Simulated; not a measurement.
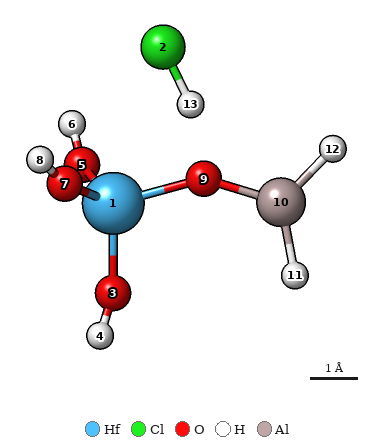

Figure 1. The starting structure (ball-and-stick view, seen at a tilt; atoms are numbered from 1 in the order of the input). Sticks mark near contacts.

# AlHfH6ClO4: molecular dynamics (part 1 of 5)

- system: AlHfH6ClO4
- method: RKS PBE/def2-SVP

It belongs to a series of runs on one base structure; here: dynamics from the highest image of the converged band. Figures and captions count atoms from 1; the log counts them from 0 in places.

Input file
```yaml
crystal:
  periodic: [false, false, false]
  atoms:
    - { symbol: Hf, position_ang: [0.422618, 0.073387, -0.228874] }
    - { symbol: Cl, position_ang: [-1.311181, 1.296528, 2.58567] }
    - { symbol: O, position_ang: [1.797042, -0.241283, -1.561437] }
    - { symbol: H, position_ang: [2.320272, -0.773851, -2.17408] }
    - { symbol: O, position_ang: [-0.884141, 1.269615, -1.045883] }
    - { symbol: H, position_ang: [-1.72933, 1.699242, -0.844867] }
    - { symbol: O, position_ang: [-0.312684, -1.615374, 0.368394] }
    - { symbol: H, position_ang: [-0.934129, -2.247578, 0.751237] }
    - { symbol: O, position_ang: [1.335221, 0.996636, 1.329267] }
    - { symbol: Al, position_ang: [2.81514, 1.555631, 2.05155] }
    - { symbol: H, position_ang: [4.183628, 1.194344, 1.316316] }
    - { symbol: H, position_ang: [2.700378, 2.382753, 3.407766] }
    - { symbol: H, position_ang: [-0.01584, 1.254351, 2.168743] }
basis:
  gaussian: { orbitals: def2-SVP }
hamiltonian:
  xc: pbe
md:
  timestep: 0.5
  n_steps: 200
  ensemble: nve
  temperature: 100.0
  initial_velocities: maxwell_boltzmann
  seed: 3882
```

Launched with:
```bash
dft run input.yaml --threads 4 --pin off --max-ram 5120MiB --backend cpu --events-out ev --progress --plain --runs-dir out
```

What the program printed
```
Engine: dft, aarch64-unknown-linux-gnu
Functional definition: PBE
  parameter kappa = 0.804
  parameter beta = 0.06672455060314922
  exchange = pbe_x(kappa = kappa, mu = beta*pi^2/3)
  correlation = pbe_c(beta = beta)
1622 factors; their error is unknown
mean field evaluation 1: about -28666.7797 eV, gradient 1.2e2 eV
mean field evaluation 2: about -28458.1309 eV, gradient 3.1e2 eV
mean field evaluation 4: about -28690.4550 eV, gradient 1.9e1 eV
mean field evaluation 8: about -28691.3058 eV, gradient 5.1e-1 eV
mean field evaluation 16: about -28691.2149 eV, gradient 3.0e-3 eV
mean field -28691.21490505 eV, -1054.3827001568 hartree, gradient 4.8e-5 eV, S^2 0.000000; 0 other end points of the search recorded, 0 dependent functions left out
the calculation of the forces begins
reference -28691.21498689 eV, -1054.3827031641 hartree; 40, 40 occupied and 114, 114 virtual orbitals, 1622 factors
md step     0: t =     0.00 fs  T =   100.0 K  F+E_penalty+E_count = -28691.21490505 eV  E_kin = 0.142186 eV  conserved = -28691.07271905 eV  (32 SCF iters)
these checks for a lower state are left out or cut short: starts, cluster_reference, orbital_swaps, neighbouring_geometries, increment
1622 factors; their error is unknown
mean field -28691.21204842 eV, -1054.3825951776 hartree, gradient 9.4e-6 eV, S^2 0.000000; 0 other end points of the search recorded, 0 dependent functions left out
the calculation of the forces begins
reference -28691.21213022 eV, -1054.3825981836 hartree; 40, 40 occupied and 114, 114 virtual orbitals, 1622 factors
md step     1: t =     0.50 fs  T =    98.1 K  F+E_penalty+E_count = -28691.21204842 eV  E_kin = 0.139420 eV  conserved = -28691.07262890 eV  (33 SCF iters)
[... from here on the SCF iterations and repeated set-up lines of each step are left out, up to the last step ...]
md step     2: t =     1.00 fs  T =    92.9 K  F+E_penalty+E_count = -28691.20454554 eV  E_kin = 0.132097 eV  conserved = -28691.07244898 eV  (33 SCF iters)
md step     3: t =     1.50 fs  T =    86.4 K  F+E_penalty+E_count = -28691.19513836 eV  E_kin = 0.122877 eV  conserved = -28691.07226132 eV  (34 SCF iters)
md step     4: t =     2.00 fs  T =    80.6 K  F+E_penalty+E_count = -28691.18673955 eV  E_kin = 0.114605 eV  conserved = -28691.07213498 eV  (34 SCF iters)
md step     5: t =     2.50 fs  T =    76.8 K  F+E_penalty+E_count = -28691.18132821 eV  E_kin = 0.109220 eV  conserved = -28691.07210792 eV  (33 SCF iters)
md step     6: t =     3.00 fs  T =    75.4 K  F+E_penalty+E_count = -28691.17933279 eV  E_kin = 0.107151 eV  conserved = -28691.07218142 eV  (34 SCF iters)
md step     7: t =     3.50 fs  T =    75.5 K  F+E_penalty+E_count = -28691.17961466 eV  E_kin = 0.107295 eV  conserved = -28691.07231992 eV  (34 SCF iters)
md step     8: t =     4.00 fs  T =    75.7 K  F+E_penalty+E_count = -28691.18004315 eV  E_kin = 0.107585 eV  conserved = -28691.07245812 eV  (33 SCF iters)
md step     9: t =     4.50 fs  T =    74.6 K  F+E_penalty+E_count = -28691.17852942 eV  E_kin = 0.106008 eV  conserved = -28691.07252136 eV  (33 SCF iters)
md step    10: t =     5.00 fs  T =    71.5 K  F+E_penalty+E_count = -28691.17418416 eV  E_kin = 0.101724 eV  conserved = -28691.07246052 eV  (33 SCF iters)
md step    11: t =     5.50 fs  T =    67.3 K  F+E_penalty+E_count = -28691.16803316 eV  E_kin = 0.095740 eV  conserved = -28691.07229362 eV  (33 SCF iters)
md step    12: t =     6.00 fs  T =    63.7 K  F+E_penalty+E_count = -28691.16268476 eV  E_kin = 0.090567 eV  conserved = -28691.07211760 eV  (34 SCF iters)
md step    13: t =     6.50 fs  T =    62.4 K  F+E_penalty+E_count = -28691.16083406 eV  E_kin = 0.088779 eV  conserved = -28691.07205516 eV  (34 SCF iters)
md step    14: t =     7.00 fs  T =    64.2 K  F+E_penalty+E_count = -28691.16341818 eV  E_kin = 0.091255 eV  conserved = -28691.07216345 eV  (33 SCF iters)
md step    15: t =     7.50 fs  T =    67.8 K  F+E_penalty+E_count = -28691.16876987 eV  E_kin = 0.096385 eV  conserved = -28691.07238464 eV  (33 SCF iters)
md step    16: t =     8.00 fs  T =    71.0 K  F+E_penalty+E_count = -28691.17348246 eV  E_kin = 0.100892 eV  conserved = -28691.07259024 eV  (34 SCF iters)
md step    17: t =     8.50 fs  T =    71.5 K  F+E_penalty+E_count = -28691.17434457 eV  E_kin = 0.101670 eV  conserved = -28691.07267428 eV  (34 SCF iters)
md step    18: t =     9.00 fs  T =    68.5 K  F+E_penalty+E_count = -28691.16998018 eV  E_kin = 0.097370 eV  conserved = -28691.07261010 eV  (33 SCF iters)
md step    19: t =     9.50 fs  T =    62.5 K  F+E_penalty+E_count = -28691.16130868 eV  E_kin = 0.088865 eV  conserved = -28691.07244389 eV  (32 SCF iters)
md step    20: t =    10.00 fs  T =    55.3 K  F+E_penalty+E_count = -28691.15087498 eV  E_kin = 0.078621 eV  conserved = -28691.07225354 eV  (34 SCF iters)
md step    21: t =    10.50 fs  T =    48.9 K  F+E_penalty+E_count = -28691.14164579 eV  E_kin = 0.069535 eV  conserved = -28691.07211094 eV  (33 SCF iters)
md step    22: t =    11.00 fs  T =    44.9 K  F+E_penalty+E_count = -28691.13586496 eV  E_kin = 0.063804 eV  conserved = -28691.07206133 eV  (33 SCF iters)
md step    23: t =    11.50 fs  T =    43.8 K  F+E_penalty+E_count = -28691.13432349 eV  E_kin = 0.062209 eV  conserved = -28691.07211470 eV  (33 SCF iters)
md step    24: t =    12.00 fs  T =    45.0 K  F+E_penalty+E_count = -28691.13619520 eV  E_kin = 0.063950 eV  conserved = -28691.07224527 eV  (33 SCF iters)
md step    25: t =    12.50 fs  T =    47.2 K  F+E_penalty+E_count = -28691.13946140 eV  E_kin = 0.067066 eV  conserved = -28691.07239495 eV  (33 SCF iters)
md step    26: t =    13.00 fs  T =    48.8 K  F+E_penalty+E_count = -28691.14184255 eV  E_kin = 0.069354 eV  conserved = -28691.07248895 eV  (33 SCF iters)
md step    27: t =    13.50 fs  T =    48.9 K  F+E_penalty+E_count = -28691.14196276 eV  E_kin = 0.069494 eV  conserved = -28691.07246861 eV  (33 SCF iters)
md step    28: t =    14.00 fs  T =    47.7 K  F+E_penalty+E_count = -28691.14021974 eV  E_kin = 0.067885 eV  conserved = -28691.07233430 eV  (33 SCF iters)
md step    29: t =    14.50 fs  T =    46.8 K  F+E_penalty+E_count = -28691.13872238 eV  E_kin = 0.066556 eV  conserved = -28691.07216629 eV  (32 SCF iters)
md step    30: t =    15.00 fs  T =    47.8 K  F+E_penalty+E_count = -28691.14003618 eV  E_kin = 0.067951 eV  conserved = -28691.07208566 eV  (32 SCF iters)
md step    31: t =    15.50 fs  T =    51.5 K  F+E_penalty+E_count = -28691.14536217 eV  E_kin = 0.073197 eV  conserved = -28691.07216507 eV  (33 SCF iters)
md step    32: t =    16.00 fs  T =    57.0 K  F+E_penalty+E_count = -28691.15345968 eV  E_kin = 0.081093 eV  conserved = -28691.07236699 eV  (33 SCF iters)
md step    33: t =    16.50 fs  T =    62.3 K  F+E_penalty+E_count = -28691.16120899 eV  E_kin = 0.088637 eV  conserved = -28691.07257196 eV  (32 SCF iters)
md step    34: t =    17.00 fs  T =    65.2 K  F+E_penalty+E_count = -28691.16540453 eV  E_kin = 0.092736 eV  conserved = -28691.07266830 eV  (33 SCF iters)
md step    35: t =    17.50 fs  T =    64.6 K  F+E_penalty+E_count = -28691.16446982 eV  E_kin = 0.091851 eV  conserved = -28691.07261841 eV  (33 SCF iters)
md step    36: t =    18.00 fs  T =    60.9 K  F+E_penalty+E_count = -28691.15908268 eV  E_kin = 0.086621 eV  conserved = -28691.07246140 eV  (33 SCF iters)
md step    37: t =    18.50 fs  T =    55.8 K  F+E_penalty+E_count = -28691.15162431 eV  E_kin = 0.079351 eV  conserved = -28691.07227345 eV  (32 SCF iters)
md step    38: t =    19.00 fs  T =    51.3 K  F+E_penalty+E_count = -28691.14500759 eV  E_kin = 0.072879 eV  conserved = -28691.07212847 eV  (33 SCF iters)
md step    39: t =    19.50 fs  T =    48.8 K  F+E_penalty+E_count = -28691.14150444 eV  E_kin = 0.069430 eV  conserved = -28691.07207445 eV  (33 SCF iters)
md step    40: t =    20.00 fs  T =    49.1 K  F+E_penalty+E_count = -28691.14196905 eV  E_kin = 0.069845 eV  conserved = -28691.07212421 eV  (33 SCF iters)
md step    41: t =    20.50 fs  T =    51.6 K  F+E_penalty+E_count = -28691.14562550 eV  E_kin = 0.073371 eV  conserved = -28691.07225488 eV  (33 SCF iters)
md step    42: t =    21.00 fs  T =    54.9 K  F+E_penalty+E_count = -28691.15044467 eV  E_kin = 0.078033 eV  conserved = -28691.07241123 eV  (32 SCF iters)
md step    43: t =    21.50 fs  T =    57.3 K  F+E_penalty+E_count = -28691.15403246 eV  E_kin = 0.081514 eV  conserved = -28691.07251886 eV  (32 SCF iters)
md step    44: t =    22.00 fs  T =    57.9 K  F+E_penalty+E_count = -28691.15478814 eV  E_kin = 0.082272 eV  conserved = -28691.07251565 eV  (32 SCF iters)
md step    45: t =    22.50 fs  T =    56.6 K  F+E_penalty+E_count = -28691.15284557 eV  E_kin = 0.080454 eV  conserved = -28691.07239135 eV  (33 SCF iters)
md step    46: t =    23.00 fs  T =    54.8 K  F+E_penalty+E_count = -28691.15017622 eV  E_kin = 0.077961 eV  conserved = -28691.07221488 eV  (32 SCF iters)
md step    47: t =    23.50 fs  T =    54.4 K  F+E_penalty+E_count = -28691.14949762 eV  E_kin = 0.077390 eV  conserved = -28691.07210740 eV  (33 SCF iters)
md step    48: t =    24.00 fs  T =    56.5 K  F+E_penalty+E_count = -28691.15244645 eV  E_kin = 0.080290 eV  conserved = -28691.07215674 eV  (32 SCF iters)
md step    49: t =    24.50 fs  T =    60.4 K  F+E_penalty+E_count = -28691.15826901 eV  E_kin = 0.085924 eV  conserved = -28691.07234494 eV  (33 SCF iters)
md step    50: t =    25.00 fs  T =    64.4 K  F+E_penalty+E_count = -28691.16408989 eV  E_kin = 0.091530 eV  conserved = -28691.07255958 eV  (33 SCF iters)
md step    51: t =    25.50 fs  T =    66.1 K  F+E_penalty+E_count = -28691.16659847 eV  E_kin = 0.093921 eV  conserved = -28691.07267776 eV  (33 SCF iters)
md step    52: t =    26.00 fs  T =    64.2 K  F+E_penalty+E_count = -28691.16391938 eV  E_kin = 0.091275 eV  conserved = -28691.07264440 eV  (33 SCF iters)
md step    53: t =    26.50 fs  T =    59.1 K  F+E_penalty+E_count = -28691.15649797 eV  E_kin = 0.084011 eV  conserved = -28691.07248731 eV  (32 SCF iters)
md step    54: t =    27.00 fs  T =    52.4 K  F+E_penalty+E_count = -28691.14672374 eV  E_kin = 0.074441 eV  conserved = -28691.07228249 eV  (33 SCF iters)
md step    55: t =    27.50 fs  T =    46.2 K  F+E_penalty+E_count = -28691.13776764 eV  E_kin = 0.065655 eV  conserved = -28691.07211245 eV  (33 SCF iters)
md step    56: t =    28.00 fs  T =    42.4 K  F+E_penalty+E_count = -28691.13228725 eV  E_kin = 0.060251 eV  conserved = -28691.07203617 eV  (33 SCF iters)
md step    57: t =    28.50 fs  T =    41.8 K  F+E_penalty+E_count = -28691.13148122 eV  E_kin = 0.059405 eV  conserved = -28691.07207595 eV  (33 SCF iters)
md step    58: t =    29.00 fs  T =    44.0 K  F+E_penalty+E_count = -28691.13472878 eV  E_kin = 0.062515 eV  conserved = -28691.07221377 eV  (32 SCF iters)
md step    59: t =    29.50 fs  T =    47.5 K  F+E_penalty+E_count = -28691.13988166 eV  E_kin = 0.067487 eV  conserved = -28691.07239466 eV  (32 SCF iters)
md step    60: t =    30.00 fs  T =    50.4 K  F+E_penalty+E_count = -28691.14414537 eV  E_kin = 0.071606 eV  conserved = -28691.07253972 eV  (32 SCF iters)
md step    61: t =    30.50 fs  T =    51.2 K  F+E_penalty+E_count = -28691.14531931 eV  E_kin = 0.072745 eV  conserved = -28691.07257409 eV  (32 SCF iters)
md step    62: t =    31.00 fs  T =    49.6 K  F+E_penalty+E_count = -28691.14293247 eV  E_kin = 0.070462 eV  conserved = -28691.07247038 eV  (32 SCF iters)
md step    63: t =    31.50 fs  T =    46.7 K  F+E_penalty+E_count = -28691.13862596 eV  E_kin = 0.066346 eV  conserved = -28691.07227992 eV  (33 SCF iters)
md step    64: t =    32.00 fs  T =    44.5 K  F+E_penalty+E_count = -28691.13532279 eV  E_kin = 0.063203 eV  conserved = -28691.07212010 eV  (33 SCF iters)
md step    65: t =    32.50 fs  T =    44.5 K  F+E_penalty+E_count = -28691.13544083 eV  E_kin = 0.063342 eV  conserved = -28691.07209875 eV  (32 SCF iters)
md step    66: t =    33.00 fs  T =    47.2 K  F+E_penalty+E_count = -28691.13928204 eV  E_kin = 0.067051 eV  conserved = -28691.07223144 eV  (32 SCF iters)
md step    67: t =    33.50 fs  T =    50.9 K  F+E_penalty+E_count = -28691.14480548 eV  E_kin = 0.072376 eV  conserved = -28691.07242898 eV  (33 SCF iters)
md step    68: t =    34.00 fs  T =    53.7 K  F+E_penalty+E_count = -28691.14895402 eV  E_kin = 0.076384 eV  conserved = -28691.07256986 eV  (33 SCF iters)
md step    69: t =    34.50 fs  T =    54.1 K  F+E_penalty+E_count = -28691.14949525 eV  E_kin = 0.076913 eV  conserved = -28691.07258248 eV  (33 SCF iters)
md step    70: t =    35.00 fs  T =    51.8 K  F+E_penalty+E_count = -28691.14614624 eV  E_kin = 0.073671 eV  conserved = -28691.07247521 eV  (33 SCF iters)
md step    71: t =    35.50 fs  T =    48.0 K  F+E_penalty+E_count = -28691.14050357 eV  E_kin = 0.068194 eV  conserved = -28691.07230931 eV  (32 SCF iters)
md step    72: t =    36.00 fs  T =    44.3 K  F+E_penalty+E_count = -28691.13512013 eV  E_kin = 0.062961 eV  conserved = -28691.07215890 eV  (33 SCF iters)
md step    73: t =    36.50 fs  T =    42.4 K  F+E_penalty+E_count = -28691.13234403 eV  E_kin = 0.060263 eV  conserved = -28691.07208086 eV  (33 SCF iters)
md step    74: t =    37.00 fs  T =    43.1 K  F+E_penalty+E_count = -28691.13340432 eV  E_kin = 0.061303 eV  conserved = -28691.07210122 eV  (32 SCF iters)
md step    75: t =    37.50 fs  T =    46.3 K  F+E_penalty+E_count = -28691.13798576 eV  E_kin = 0.065774 eV  conserved = -28691.07221159 eV  (32 SCF iters)
md step    76: t =    38.00 fs  T =    50.6 K  F+E_penalty+E_count = -28691.14436588 eV  E_kin = 0.071996 eV  conserved = -28691.07237037 eV  (33 SCF iters)
md step    77: t =    38.50 fs  T =    54.6 K  F+E_penalty+E_count = -28691.15008539 eV  E_kin = 0.077574 eV  conserved = -28691.07251163 eV  (32 SCF iters)
md step    78: t =    39.00 fs  T =    56.6 K  F+E_penalty+E_count = -28691.15299936 eV  E_kin = 0.080434 eV  conserved = -28691.07256537 eV  (32 SCF iters)
md step    79: t =    39.50 fs  T =    56.2 K  F+E_penalty+E_count = -28691.15236076 eV  E_kin = 0.079869 eV  conserved = -28691.07249156 eV  (33 SCF iters)
md step    80: t =    40.00 fs  T =    54.2 K  F+E_penalty+E_count = -28691.14938447 eV  E_kin = 0.077065 eV  conserved = -28691.07231957 eV  (34 SCF iters)
md step    81: t =    40.50 fs  T =    52.5 K  F+E_penalty+E_count = -28691.14675386 eV  E_kin = 0.074605 eV  conserved = -28691.07214868 eV  (32 SCF iters)
md step    82: t =    41.00 fs  T =    52.7 K  F+E_penalty+E_count = -28691.14708927 eV  E_kin = 0.074996 eV  conserved = -28691.07209279 eV  (32 SCF iters)
md step    83: t =    41.50 fs  T =    55.6 K  F+E_penalty+E_count = -28691.15124445 eV  E_kin = 0.079051 eV  conserved = -28691.07219391 eV  (33 SCF iters)
md step    84: t =    42.00 fs  T =    60.0 K  F+E_penalty+E_count = -28691.15767957 eV  E_kin = 0.085292 eV  conserved = -28691.07238779 eV  (33 SCF iters)
md step    85: t =    42.50 fs  T =    63.9 K  F+E_penalty+E_count = -28691.16341680 eV  E_kin = 0.090862 eV  conserved = -28691.07255444 eV  (32 SCF iters)
md step    86: t =    43.00 fs  T =    65.6 K  F+E_penalty+E_count = -28691.16584443 eV  E_kin = 0.093240 eV  conserved = -28691.07260466 eV  (33 SCF iters)
md step    87: t =    43.50 fs  T =    64.4 K  F+E_penalty+E_count = -28691.16410268 eV  E_kin = 0.091577 eV  conserved = -28691.07252567 eV  (32 SCF iters)
md step    88: t =    44.00 fs  T =    61.2 K  F+E_penalty+E_count = -28691.15933123 eV  E_kin = 0.086963 eV  conserved = -28691.07236869 eV  (32 SCF iters)
md step    89: t =    44.50 fs  T =    57.5 K  F+E_penalty+E_count = -28691.15391915 eV  E_kin = 0.081711 eV  conserved = -28691.07220843 eV  (32 SCF iters)
md step    90: t =    45.00 fs  T =    55.0 K  F+E_penalty+E_count = -28691.15034876 eV  E_kin = 0.078240 eV  conserved = -28691.07210865 eV  (33 SCF iters)
md step    91: t =    45.50 fs  T =    54.9 K  F+E_penalty+E_count = -28691.15017996 eV  E_kin = 0.078076 eV  conserved = -28691.07210398 eV  (33 SCF iters)
md step    92: t =    46.00 fs  T =    57.2 K  F+E_penalty+E_count = -28691.15348572 eV  E_kin = 0.081291 eV  conserved = -28691.07219460 eV  (32 SCF iters)
md step    93: t =    46.50 fs  T =    60.8 K  F+E_penalty+E_count = -28691.15884464 eV  E_kin = 0.086497 eV  conserved = -28691.07234725 eV  (33 SCF iters)
md step    94: t =    47.00 fs  T =    64.3 K  F+E_penalty+E_count = -28691.16387653 eV  E_kin = 0.091375 eV  conserved = -28691.07250192 eV  (32 SCF iters)
md step    95: t =    47.50 fs  T =    65.8 K  F+E_penalty+E_count = -28691.16620345 eV  E_kin = 0.093616 eV  conserved = -28691.07258707 eV  (32 SCF iters)
md step    96: t =    48.00 fs  T =    64.7 K  F+E_penalty+E_count = -28691.16456529 eV  E_kin = 0.092016 eV  conserved = -28691.07254961 eV  (32 SCF iters)
md step    97: t =    48.50 fs  T =    61.3 K  F+E_penalty+E_count = -28691.15961056 eV  E_kin = 0.087218 eV  conserved = -28691.07239258 eV  (33 SCF iters)
md step    98: t =    49.00 fs  T =    57.4 K  F+E_penalty+E_count = -28691.15380096 eV  E_kin = 0.081607 eV  conserved = -28691.07219346 eV  (32 SCF iters)
md step    99: t =    49.50 fs  T =    54.9 K  F+E_penalty+E_count = -28691.15019678 eV  E_kin = 0.078126 eV  conserved = -28691.07207049 eV  (33 SCF iters)
md step   100: t =    50.00 fs  T =    55.3 K  F+E_penalty+E_count = -28691.15066716 eV  E_kin = 0.078564 eV  conserved = -28691.07210287 eV  (33 SCF iters)
md step   101: t =    50.50 fs  T =    58.0 K  F+E_penalty+E_count = -28691.15470898 eV  E_kin = 0.082440 eV  conserved = -28691.07226903 eV  (33 SCF iters)
md step   102: t =    51.00 fs  T =    61.4 K  F+E_penalty+E_count = -28691.15976702 eV  E_kin = 0.087303 eV  conserved = -28691.07246425 eV  (33 SCF iters)
md step   103: t =    51.50 fs  T =    63.5 K  F+E_penalty+E_count = -28691.16280208 eV  E_kin = 0.090223 eV  conserved = -28691.07257943 eV  (33 SCF iters)
md step   104: t =    52.00 fs  T =    62.9 K  F+E_penalty+E_count = -28691.16196037 eV  E_kin = 0.089393 eV  conserved = -28691.07256729 eV  (33 SCF iters)
md step   105: t =    52.50 fs  T =    59.7 K  F+E_penalty+E_count = -28691.15734395 eV  E_kin = 0.084893 eV  conserved = -28691.07245134 eV  (32 SCF iters)
md step   106: t =    53.00 fs  T =    55.1 K  F+E_penalty+E_count = -28691.15069122 eV  E_kin = 0.078395 eV  conserved = -28691.07229574 eV  (33 SCF iters)
md step   107: t =    53.50 fs  T =    50.8 K  F+E_penalty+E_count = -28691.14440275 eV  E_kin = 0.072235 eV  conserved = -28691.07216756 eV  (33 SCF iters)
md step   108: t =    54.00 fs  T =    48.1 K  F+E_penalty+E_count = -28691.14048287 eV  E_kin = 0.068369 eV  conserved = -28691.07211363 eV  (33 SCF iters)
md step   109: t =    54.50 fs  T =    47.6 K  F+E_penalty+E_count = -28691.13978490 eV  E_kin = 0.067634 eV  conserved = -28691.07215057 eV  (33 SCF iters)
md step   110: t =    55.00 fs  T =    48.9 K  F+E_penalty+E_count = -28691.14173664 eV  E_kin = 0.069473 eV  conserved = -28691.07226351 eV  (33 SCF iters)
md step   111: t =    55.50 fs  T =    50.8 K  F+E_penalty+E_count = -28691.14458289 eV  E_kin = 0.072174 eV  conserved = -28691.07240862 eV  (33 SCF iters)
md step   112: t =    56.00 fs  T =    51.7 K  F+E_penalty+E_count = -28691.14609466 eV  E_kin = 0.073572 eV  conserved = -28691.07252243 eV  (33 SCF iters)
```

Cost: the PBE/def2-SVP dynamics run behind this (13 atoms in its input) took 9.2 min of wall time on 4 threads of Arm Neoverse V1, with a peak memory of 0.24 GiB. The host was shared with other jobs. The program was a development build.
